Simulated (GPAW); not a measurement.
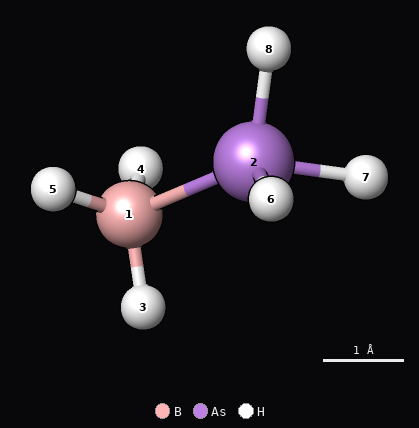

**Figure 1.** The input geometry (ball-and-stick view, seen at a tilt; atoms are numbered from 1 in the order of the input). Bond lengths as drawn: As–B 2.06 Å, As–H 1.49 Å and B–H 1.19 Å.

BAsH6: property calculation

The run: property calculation of BAsH6, multiplicity 2, SMILES [BH3-][AsH3+]. Method and program: PBE/dzp, UKS, scalar-relativistic datasets (GPAW 26.7.0).

The run did not end well. The geometry comes from this level: GFN2-xTB.

Input (sp.py)
```python
import numpy as np
from ase import Atoms
from ase.units import Debye
from gpaw import GPAW

# Atomic positions
atoms = Atoms(["B", "As", "H", "H", "H", "H", "H", "H"],
    positions=[[ -0.651120,   0.190150,  -1.019600],
               [  0.447100,  -0.128100,   0.696730],
               [ -1.750870,  -0.151250,  -0.720840],
               [ -0.122300,  -0.503640,  -1.828500],
               [ -0.535120,   1.357700,  -1.218150],
               [  0.133120,   0.545590,   1.983950],
               [  0.576910,  -1.470210,   1.321860],
               [  1.902290,   0.159770,   0.784540]])
atoms.center(vacuum=4.5)
atoms.set_initial_magnetic_moments([1 / len(atoms)] * len(atoms))

# DFT calculator
calc = GPAW(mode="lcao",
            basis="dzp",
            occupations={"name": "fermi-dirac", "width": 0.0, "fixmagmom": True},
            xc="PBE",
            maxiter=61,
            h=0.2,
            txt="-")
atoms.calc = calc

energy = atoms.get_potential_energy()
print(f"Energy                  {energy:.5f} eV")
forces = atoms.get_forces()
print("Forces (eV/Ang)")
for symbol, f in zip(atoms.symbols, forces):
    print(f'{symbol:2} {f[0]:9.4f} {f[1]:9.4f} {f[2]:9.4f}')
dipole = atoms.get_dipole_moment() / Debye
print(f"Dipole                  {np.linalg.norm(dipole):.3f} D")
```

Launched with:
```bash
python3 -u sp.py | tee sp.out
```

What the program printed
```
__  _  _
 | _ |_)|_||  |
 |__||  | ||/\| - 26.7.0

units:  Angstrom and eV
cores:  1
OpenMP: False

Versions:
  Python: 3.12.14
  ASE:    3.29.0
  Numpy:  2.5.5
  Scipy:  1.18.1
  Libxc:  7.0.0

Input parameters:
  mode=LCAO(),
  basis={'default': 'dzp'},
  h=0.2,
  maxiter=61,
  occupations=Occupations(name='fermi-dirac', width=0.0, fixmagmom=True),
  xc=XC(name='PBE')
        .------------------------------.
       /|                              |
      / |                              |
     /  |                              |
    /   |                              |
   /    |                              |
  /     |                              |
 *      |                              |
 |      |                              |
 |      |           H                  |
 |      |                H             |
 |      |           HAs                |
 |      |          H                   |
 |      |      H  B                    |
 |      |          H                   |
 |      |                              |
 |      .------------------------------.
 |     /                              /
 |    /                              /
 |   /                              /
 |  /                              /
 | /                              /
 |/                              /
 *------------------------------*

Atoms  # Å, Bohr magnetons
|   | symbol |        x |        y |        z |    initial magnetic moments |
|---|--------|----------|----------|----------|-----------------------------|
| 0 |      B | 5.599750 | 6.160360 | 5.308900 | ( 0.0000,  0.0000,  0.1250) |
| 1 |     As | 6.697970 | 5.842110 | 7.025230 | ( 0.0000,  0.0000,  0.1250) |
| 2 |      H | 4.500000 | 5.818960 | 5.607660 | ( 0.0000,  0.0000,  0.1250) |
| 3 |      H | 6.128570 | 5.466570 | 4.500000 | ( 0.0000,  0.0000,  0.1250) |
| 4 |      H | 5.715750 | 7.327910 | 5.110350 | ( 0.0000,  0.0000,  0.1250) |
| 5 |      H | 6.383990 | 6.515800 | 8.312450 | ( 0.0000,  0.0000,  0.1250) |
| 6 |      H | 6.827780 | 4.500000 | 7.650360 | ( 0.0000,  0.0000,  0.1250) |
| 7 |      H | 8.153160 | 6.129980 | 7.113040 | ( 0.0000,  0.0000,  0.1250) |

Unit cell  # Å
| periodic |         x |         y |         z |   lengths |    angles |
|----------|-----------|-----------|-----------|-----------|-----------|
|       no | 12.653160 |  0.000000 |  0.000000 | 12.653160 | 90.000000 |
|       no |  0.000000 | 11.827910 |  0.000000 | 11.827910 | 90.000000 |
|       no |  0.000000 |  0.000000 | 12.812450 | 12.812450 | 90.000000 |

Number of symmetries: 1
Symmetry operations  # r_c * U_cc + t_c -> r_c
|   | kind |            matrix            |
|---|------|------------------------------|
| 0 |  E   |  1, 0, 0,  0, 1, 0,  0, 0, 1 |

BZ-sampling:
  Number of BZ points: 1
  Number of IBZ points: 1

  Monkhorst-Pack size: [1, 1, 1]
  Monkhorst-Pack shift: [0, 0, 0]

K-points  # in reciprocal-cell coordinates
|   |                                coordinates |     weight |
|---|--------------------------------------------|------------|
| 0 | (  0.00000000,   0.00000000,   0.00000000) | 1.00000000 |

basis functions: 56
Spin-components: 2 (collinear spins)
Bands:           13
Projectors:      28
Spin-degeneracy: 1
Datatype:        <class 'float'>

  Storage: CPU
  Wave functions: 11_648 bytes (11_648 per core)

Parallelization:
  kpt:    1
  domain: 1
  band:   1

Density:
  Valence electrons: 14.0
  Components: 2
  Grid points: [64 60 64]
  Charge: 0.0  # |e|

Potential:
  Grid points: [64 60 64]

species:
  B:
    name:    Boron
    Z:       5.0
    valence: 3
    core:    2
    charge:  0.0  # [|e|]
    file:    B.PBE.gz
    compensation charges:
      type: gauss
      rc: 0.20  # [Å]
      lmax: 2
    cutoffs:
      filter: 1.14  # [Å]
      core: 1.38  # [Å]
    projectors
    | kind |    occ | energy [eV] | rcut [Å] |
    |------|--------|-------------|----------|
    |   2s |  2.000 |      -9.443 |    0.635 |
    |   2p |  1.000 |      -3.606 |    0.635 |
    |    s |        |      17.768 |    0.635 |
    |    p |        |      23.605 |    0.635 |
    |    d |        |       0.000 |    0.635 |

    LCAO basis set for B:
      Name: dzp
      File: B.dzp.basis.gz
      Number of radial functions: 5
      Number of spherical harmonics: 13
        l=0, rc=6.6719 Bohr: 2s-sz confined orbital
        l=1, rc=8.2188 Bohr: 2p-sz confined orbital
        l=0, rc=3.7500 Bohr: 2s-dz split-valence wave
        l=1, rc=4.6094 Bohr: 2p-dz split-valence wave
        l=2, rc=8.2188 Bohr: d-type Gaussian polarization
      Number of RI-basis functions 0

  As:
    name:    Arsenic
    Z:       33.0
    valence: 5
    core:    28
    charge:  0.0  # [|e|]
    file:    As.PBE.gz
    compensation charges:
      type: gauss
      rc: 0.33  # [Å]
      lmax: 2
    cutoffs:
      filter: 1.87  # [Å]
      core: 2.96  # [Å]
    projectors
    | kind |    occ | energy [eV] | rcut [Å] |
    |------|--------|-------------|----------|
    |   4s |  2.000 |     -14.487 |    1.058 |
    |   4p |  3.000 |      -5.196 |    1.058 |
    |    s |        |      12.725 |    1.058 |
    |    p |        |      22.016 |    1.058 |
    |    d |        |       0.000 |    1.058 |

    LCAO basis set for As:
      Name: dzp
      File: As.dzp.basis.gz
      Number of radial functions: 5
      Number of spherical harmonics: 13
        l=0, rc=6.1250 Bohr: 4s-sz confined orbital
        l=1, rc=7.9531 Bohr: 4p-sz confined orbital
        l=0, rc=3.4219 Bohr: 4s-dz split-valence wave
        l=1, rc=4.6094 Bohr: 4p-dz split-valence wave
        l=2, rc=7.9531 Bohr: d-type Gaussian polarization
      Number of RI-basis functions 0

  H:
    name:    Hydrogen
    Z:       1.0
    valence: 1
    core:    0
    charge:  0.0  # [|e|]
    file:    H.PBE.gz
    compensation charges:
      type: gauss
      rc: 0.15  # [Å]
      lmax: 2
    cutoffs:
      filter: 0.85  # [Å]
      core: 0.53  # [Å]
    projectors
    | kind |    occ | energy [eV] | rcut [Å] |
    |------|--------|-------------|----------|
    |   1s |  1.000 |      -6.494 |    0.476 |
    |    s |        |      20.717 |    0.476 |
    |    p |        |       0.000 |    0.476 |

    LCAO basis set for H:
      Name: dzp
      File: H.dzp.basis.gz
      Number of radial functions: 3
      Number of spherical harmonics: 5
        l=0, rc=6.4219 Bohr: 1s-sz confined orbital
        l=0, rc=3.6094 Bohr: 1s-dz split-valence wave
        l=1, rc=6.4219 Bohr: p-type Gaussian polarization
      Number of RI-basis functions 0

Reference energy: -62247.404141  # eV

eigensolver:
  <gpaw.new.lcao.eigensolver.LCAOEigensolver object at 0x7f9677763410>
density mixing:
  MSR1-Mixer
  Pratt-step length: 0.05
  Maximum mixing coefficient: 0.75
  Old densities: 10
  SVD Regularization: 0.005
  Good broyden scale: 1.0
  Trust region scale: 1.0
  Backstep threshold: 4.0
  History deletion threshold: 6.0
  Fourier metric: weight=20.0, sigma=0.015

occupation numbers:
  Fixed magnetic moment: 1.000
  # Zero width

FastPoissonSolver using
    Stencil: 6*3+1=19 point O(h^6) finite-difference Laplacian
    FFT axes: []
    FST axes: [np.int64(1), np.int64(0), np.int64(2)]

xc functional:
  name: PBE with 2 nearest neighbor stencil
interpolation: tri-quintic # 5. degree polynomial

        .------------------------------.
       /|                              |
      / |                              |
     /  |                              |
    /   |                              |
   /    |                              |
  /     |                              |
 *      |                              |
 |      |                              |
 |      |           H                  |
 |      |                H             |
 |      |           HAs                |
 |      |          H                   |
 |      |      H  B                    |
 |      |          H                   |
 |      |                              |
 |      .------------------------------.
 |     /                              /
 |    /                              /
 |   /                              /
 |  /                              /
 | /                              /
 |/                              /
 *------------------------------*

Atoms  # Å, Bohr magnetons
|   | symbol |        x |        y |        z |    initial magnetic moments |
|---|--------|----------|----------|----------|-----------------------------|
| 0 |      B | 5.599750 | 6.160360 | 5.308900 | ( 0.0000,  0.0000,  0.1250) |
| 1 |     As | 6.697970 | 5.842110 | 7.025230 | ( 0.0000,  0.0000,  0.1250) |
| 2 |      H | 4.500000 | 5.818960 | 5.607660 | ( 0.0000,  0.0000,  0.1250) |
| 3 |      H | 6.128570 | 5.466570 | 4.500000 | ( 0.0000,  0.0000,  0.1250) |
| 4 |      H | 5.715750 | 7.327910 | 5.110350 | ( 0.0000,  0.0000,  0.1250) |
| 5 |      H | 6.383990 | 6.515800 | 8.312450 | ( 0.0000,  0.0000,  0.1250) |
| 6 |      H | 6.827780 | 4.500000 | 7.650360 | ( 0.0000,  0.0000,  0.1250) |
| 7 |      H | 8.153160 | 6.129980 | 7.113040 | ( 0.0000,  0.0000,  0.1250) |

Unit cell  # Å
| periodic |         x |         y |         z |   lengths |    angles |
|----------|-----------|-----------|-----------|-----------|-----------|
|       no | 12.653160 |  0.000000 |  0.000000 | 12.653160 | 90.000000 |
|       no |  0.000000 | 11.827910 |  0.000000 | 11.827910 | 90.000000 |
|       no |  0.000000 |  0.000000 | 12.812450 | 12.812450 | 90.000000 |

Number of symmetries: 1
Symmetry operations  # r_c * U_cc + t_c -> r_c
|   | kind |            matrix            |
|---|------|------------------------------|
| 0 |  E   |  1, 0, 0,  0, 1, 0,  0, 0, 1 |

BZ-sampling:
  Number of BZ points: 1
  Number of IBZ points: 1

  Monkhorst-Pack size: [1, 1, 1]
  Monkhorst-Pack shift: [0, 0, 0]

K-points  # in reciprocal-cell coordinates
|   |                                coordinates |     weight |
|---|--------------------------------------------|------------|
| 0 | (  0.00000000,   0.00000000,   0.00000000) | 1.00000000 |

basis functions: 56
Spin-components: 2 (collinear spins)
Bands:           13
Projectors:      28
Spin-degeneracy: 1
Datatype:        <class 'float'>

  Storage: CPU
  Wave functions: 11_648 bytes (11_648 per core)

Parallelization:
  kpt:    1
  domain: 1
  band:   1

Density:
  Valence electrons: 14.0
  Components: 2
  Grid points: [64 60 64]
  Charge: 0.0  # |e|

Potential:
  Grid points: [64 60 64]

species:
  B:
    name:    Boron
    Z:       5.0
    valence: 3
    core:    2
    charge:  0.0  # [|e|]
    file:    B.PBE.gz
    compensation charges:
      type: gauss
      rc: 0.20  # [Å]
      lmax: 2
    cutoffs:
      filter: 1.14  # [Å]
      core: 1.38  # [Å]
    projectors
    | kind |    occ | energy [eV] | rcut [Å] |
    |------|--------|-------------|----------|
    |   2s |  2.000 |      -9.443 |    0.635 |
    |   2p |  1.000 |      -3.606 |    0.635 |
    |    s |        |      17.768 |    0.635 |
    |    p |        |      23.605 |    0.635 |
    |    d |        |       0.000 |    0.635 |

    LCAO basis set for B:
      Name: dzp
      File: B.dzp.basis.gz
      Number of radial functions: 5
      Number of spherical harmonics: 13
        l=0, rc=6.6719 Bohr: 2s-sz confined orbital
        l=1, rc=8.2188 Bohr: 2p-sz confined orbital
        l=0, rc=3.7500 Bohr: 2s-dz split-valence wave
        l=1, rc=4.6094 Bohr: 2p-dz split-valence wave
        l=2, rc=8.2188 Bohr: d-type Gaussian polarization
      Number of RI-basis functions 0

  As:
    name:    Arsenic
    Z:       33.0
    valence: 5
    core:    28
    charge:  0.0  # [|e|]
    file:    As.PBE.gz
    compensation charges:
      type: gauss
      rc: 0.33  # [Å]
      lmax: 2
    cutoffs:
      filter: 1.87  # [Å]
      core: 2.96  # [Å]
    projectors
    | kind |    occ | energy [eV] | rcut [Å] |
    |------|--------|-------------|----------|
    |   4s |  2.000 |     -14.487 |    1.058 |
    |   4p |  3.000 |      -5.196 |    1.058 |
    |    s |        |      12.725 |    1.058 |
    |    p |        |      22.016 |    1.058 |
    |    d |        |       0.000 |    1.058 |

    LCAO basis set for As:
      Name: dzp
      File: As.dzp.basis.gz
      Number of radial functions: 5
      Number of spherical harmonics: 13
        l=0, rc=6.1250 Bohr: 4s-sz confined orbital
        l=1, rc=7.9531 Bohr: 4p-sz confined orbital
        l=0, rc=3.4219 Bohr: 4s-dz split-valence wave
        l=1, rc=4.6094 Bohr: 4p-dz split-valence wave
        l=2, rc=7.9531 Bohr: d-type Gaussian polarization
      Number of RI-basis functions 0

  H:
    name:    Hydrogen
    Z:       1.0
    valence: 1
    core:    0
    charge:  0.0  # [|e|]
    file:    H.PBE.gz
    compensation charges:
      type: gauss
      rc: 0.15  # [Å]
      lmax: 2
    cutoffs:
      filter: 0.85  # [Å]
      core: 0.53  # [Å]
    projectors
    | kind |    occ | energy [eV] | rcut [Å] |
    |------|--------|-------------|----------|
    |   1s |  1.000 |      -6.494 |    0.476 |
    |    s |        |      20.717 |    0.476 |
    |    p |        |       0.000 |    0.476 |

    LCAO basis set for H:
      Name: dzp
      File: H.dzp.basis.gz
      Number of radial functions: 3
      Number of spherical harmonics: 5
        l=0, rc=6.4219 Bohr: 1s-sz confined orbital
        l=0, rc=3.6094 Bohr: 1s-dz split-valence wave
        l=1, rc=6.4219 Bohr: p-type Gaussian polarization
      Number of RI-basis functions 0

Reference energy: -62247.404141  # eV

eigensolver:
  <gpaw.new.lcao.eigensolver.LCAOEigensolver object at 0x7f967763e330>
density mixing:
  MSR1-Mixer
  Pratt-step length: 0.05
  Maximum mixing coefficient: 0.75
  Old densities: 10
  SVD Regularization: 0.005
  Good broyden scale: 1.0
  Trust region scale: 1.0
  Backstep threshold: 4.0
  History deletion threshold: 6.0
  Fourier metric: weight=20.0, sigma=0.015

occupation numbers:
  Fixed magnetic moment: 1.000
  # Zero width

FastPoissonSolver using
    Stencil: 6*3+1=19 point O(h^6) finite-difference Laplacian
    FFT axes: []
    FST axes: [np.int64(1), np.int64(0), np.int64(2)]

xc functional:
  name: PBE with 2 nearest neighbor stencil
interpolation: tri-quintic # 5. degree polynomial

Initialization done in: 23.277 s

convergence criteria:
- Maximum [total energy] change in last 3 cyles: 0.0005 eV / valence electron
- Maximum integral of absolute [dens]ity change: 0.0001 electrons / valence electron
- Maximum integral of absolute [eigenst]ate change: 4e-08 eV^2 / valence electron
maximum number of iterations: 61

SCF iterations
|iter     |     time |      energy | eigst |  dens |  magmom |
|---------|----------|-------------|-------|-------|---------|
|iter:   1| 00:00:24 |  -28.894466 |      c|       |  +0.9990|
|iter:   2| 00:00:30 |  -28.415982 |      c| -0.51 |  +0.9991|
|iter:   3| 00:00:35 |  -26.587256 |      c| -0.54 |  +0.9997|
|iter:   4| 00:00:40 |  -26.533823 |      c| -0.98 |  +0.9998|
|iter:   5| 00:00:46 |  -26.464416 |      c| -1.01 |  +0.9999|
|iter:   6| 00:00:50 |  -26.465806 |      c| -1.15 |  +0.9999|
|iter:   7| 00:00:55 |  -26.446198 |      c| -1.19 |  +1.0000|
|iter:   8| 00:01:00 |  -26.469304 |      c| -1.24 |  +1.0000|
|iter:   9| 00:01:05 |  -26.460000 |      c| -1.26 |  +1.0000|
|iter:  10| 00:01:11 |  -26.449343 |      c| -1.27 |  +1.0000|
|iter:  11| 00:01:15 |  -26.456028 |      c| -1.26 |  +1.0000|
|iter:  12| 00:01:21 |  -26.447126 |      c| -1.31 |  +1.0000|
```

Outcome

```csv
quantity,value
outcome,stopped at the time limit
hardware,"1 thread of AMD EPYC (Zen 3), 189 GiB of memory available, shared host"
wall time,86 s
peak memory,0.87 GiB
```

Diagnosis

Some settings of this run were drawn to be unusual or wrong (mult set to 2). The run was cut off by its time limit, so the output is incomplete.
